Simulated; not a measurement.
# MgTl2S2: a trial structure relaxed

Aim: relax MgTl2S2 from this start, ThCr2Si2 type (I4/mmm, No. 139), and see where it ends.

Method: DFT PBE, scalar-relativistic, plane waves, PAW.

### 1 The system as given

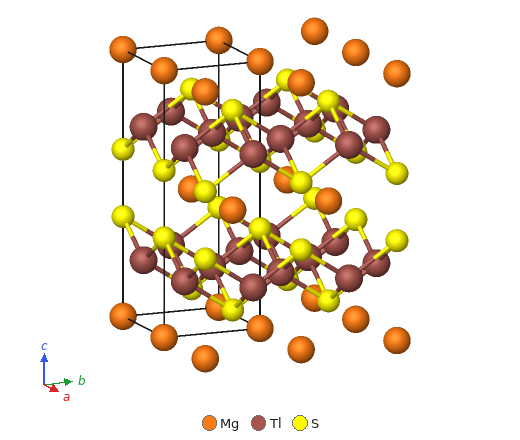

The starting structure, seen slightly off an axis (magnesium orange, thallium brown, sulfur yellow). 2×2×1 cells are drawn. Atoms on the faces are drawn again on the opposite ones. The cell drawn here is the conventional one.

Structure file:

```cif
data_structure
_symmetry_space_group_name_H-M 'I4/mmm'
_symmetry_Int_Tables_number 139
_cell_length_a 4.4617
_cell_length_b 4.4617
_cell_length_c 11.7065
_cell_angle_alpha 90.000
_cell_angle_beta 90.000
_cell_angle_gamma 90.000
_cell_volume 233.04
loop_
_atom_site_label
_atom_site_type_symbol
_atom_site_symmetry_multiplicity
_atom_site_Wyckoff_symbol
_atom_site_fract_x
_atom_site_fract_y
_atom_site_fract_z
_atom_site_occupancy
Mg1 Mg 2 a 0.00000 0.00000 0.00000 1
Tl1 Tl 4 d 0.50000 0.00000 0.25000 1
S1 S 4 e 0.50000 0.50000 0.12600 1
```

### 2 Quick check of gap, pressure and forces

input.yaml

```yaml
crystal:
  lattice:
    - [-2.2308568446, 2.2308568446, 5.8532382557]
    - [2.2308568446, -2.2308568446, 5.8532382557]
    - [2.2308568446, 2.2308568446, -5.8532382557]
  atoms:
    - { symbol: Mg, position: [0.0, 0.0, 0.0] }
    - { symbol: Tl, position: [0.25, 0.75, 0.5] }
    - { symbol: Tl, position: [0.75, 0.25, 0.5] }
    - { symbol: S, position: [0.626, 0.626, 0.0] }
    - { symbol: S, position: [0.374, 0.374, 0.0] }
basis:
  ecutwfc: 420
kpoints:
  mp_grid: { grid: [6, 6, 6] }
hamiltonian:
  xc: pbe
scf:
  occupations: { method: gaussian, width: 0.1 }
  lower_state_search: "off"
output:
  forces: true
  stress: true
  eigenvalues: true
```

On the command line:

```sh
dft run input.yaml --threads 1 --pin off --max-ram 2560MiB --backend cpu --events-out ev --progress --plain --runs-dir out
```

What it wrote, shortened:

```text
[...]
SCF converged after 7 iterations
Free energy (F): -26614.194109 eV
[...]
E sigma→0 (E₀):  -26614.186321 eV
Entropy (-TS):   -0.015575 eV (-3.115 meV/atom)
Fermi energy:    8.847197 eV
[...]
--- Forces (eV/Å), atoms counted from 1 ---
  atom   1  Mg     0.00000000     0.00000000    -0.00000000
  atom   2  Tl     0.00000000    -0.00000000     0.00000000
  atom   3  Tl     0.00000000    -0.00000000     0.00000000
  atom   4  S      0.00000000    -0.00000000    -1.63283438
  atom   5  S      0.00000000    -0.00000000     1.63283438
[...]
--- Stress (GPa, compression-positive) ---
       15.291876       0.000000       0.000000
        0.000000      15.291876       0.000000
        0.000000       0.000000      11.022545
  P = ⅓ Tr σ = 13.8688 GPa (138.688 kbar)
--- Band table (eV; the first three rows and the last of 30) ---
[...]
```

Run time: 5.6 s. Hardware: 1 thread of Arm Neoverse V1, shared host; peak memory 0.38 GiB.

Read-out: pressure 13.9 GPa, largest force 1.63 eV/Å, gap on this mesh none (metal). With stress or forces this large, a rough relaxation on a coarse mesh goes ahead of the careful one.

[end of part 1 of 3]
